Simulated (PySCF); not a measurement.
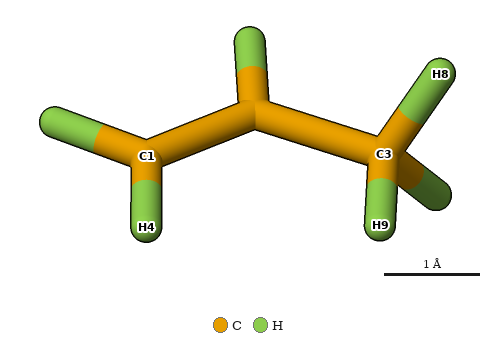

*The input geometry (stick view, seen at a tilt; atoms are numbered from 1 in the order of the input).*

Bond lengths as drawn: C–C 1.33 to 1.49 Å and C–H 1.08 to 1.09 Å.

## Single-point calculation, with input and output: C3H6

- system: C3H6, multiplicity 3
- method: M06-2X/cc-pVDZ, UKS (PySCF 2.14.0)

The geometry is that of the parent species in another charge or spin state. The geometry comes from this level: PBE0-D4/def2-TZVP.

**Input file (calc.py)**
```python
from pyscf import gto, dft

molecule = gto.Mole()
molecule.atom = '''
C       -1.129400       0.554100      -0.580200
C        0.157600       0.266300      -0.447400
C        0.744900      -0.543600       0.656400
H       -1.864800       0.202700       0.137400
H       -1.495500       1.149800      -1.408200
H        0.857000       0.641500      -1.192300
H        1.261600      -1.425300       0.264300
H        1.490400       0.033400       1.212800
H       -0.021900      -0.879100       1.357300
'''
molecule.max_memory = 1860
molecule.spin = 2
molecule.verbose = 3
molecule.basis = 'cc-pvdz'
molecule.charge = 0
molecule.build()

myscf = dft.UKS(molecule)
myscf.xc = 'm06-2x'
myscf.grids.level = 5
myscf.conv_tol = 1e-10
myscf.kernel()
if not myscf.converged:
    myscf = myscf.newton().run(myscf.mo_coeff, myscf.mo_occ)

e_tot = myscf.e_tot
print('E(%s) = %.9f' % ('M06-2X', e_tot))
```

Machine: 1 thread of Intel Xeon @ 2.50GHz (Skylake/Cascade Lake), 32 GiB of memory available, shared host.

Launch command:
```bash
OMP_NUM_THREADS=1 python calc.py
```

**The program's output**
```
WARN: HOMO -0.0330477995922824 >= LUMO -0.299697670596651

converged SCF energy = -117.670797128803  <S^2> = 2.0086167  2S+1 = 3.0057389
E(M06-2X) = -117.670797129
```

**Summary**

| quantity | value |
| --- | --- |
| outcome | converged |
| total energy | −117.670797 hartree |
| basis functions | 72 |
| ⟨S²⟩ | 2.009 |
| dipole moment | 0.27 D |
| wall time | 64 s |
| peak memory | 0.45 GiB |
